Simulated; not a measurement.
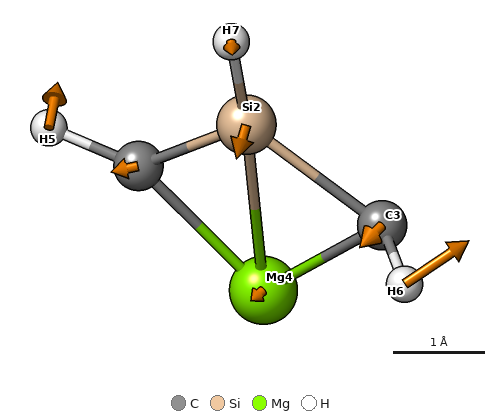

This is a relaxation of C2H3MgSi (charge −1). The starting structure is drawn; orange arrows show the displacements, 2 times their true length. The two geometries are superimposed by the best rigid fit.

The picture is a ball-and-stick view, seen from a free direction.



Theory: RKS PBE-D4/def2-SVPD. Settings: force threshold 0.03 eV/Å; at most 250 steps.

> Which element moves most?

Hydrogen: up to 0.44 Å, against 0.20 Å for silicon.

> What did the optimiser do to the structure, and how much energy did it gain?

Over 8 accepted moves (9 points after the start) the energy falls by 47.6 kJ/mol. The largest force component goes from 3.4 to 0.0094 eV/Å. The line search rejected the trial step at point 5 of the run, counted from 0. The atom that moves furthest after the best rigid fit is an H atom (0.44 Å). By element the largest moves are H 0.44 Å, Si 0.20 Å, C 0.20 Å, Mg 0.10 Å. Among the contacts that change: Mg–Si 2.624 → 2.509 Å, H–Si 1.420 → 1.530 Å, C–Si 1.901 → 1.793 Å, C–Mg 2.067 → 2.131 Å. Among the angles between lasting bonds that change: Mg–C–H 119.4° → 147.0°, Si–C–H 113.6° → 126.1°, Si–C–Mg 86.4° → 79.0°.

The run behind this (7 atoms in its input) took 25 s of wall time on 2 threads of Intel Xeon Platinum 8259CL. Launch command: `dft run in.yaml --threads 2 --pin off --events-out ev --progress --plain --max-ram 4352MiB`. The host was shared, so the time is rough. The program was a development build.
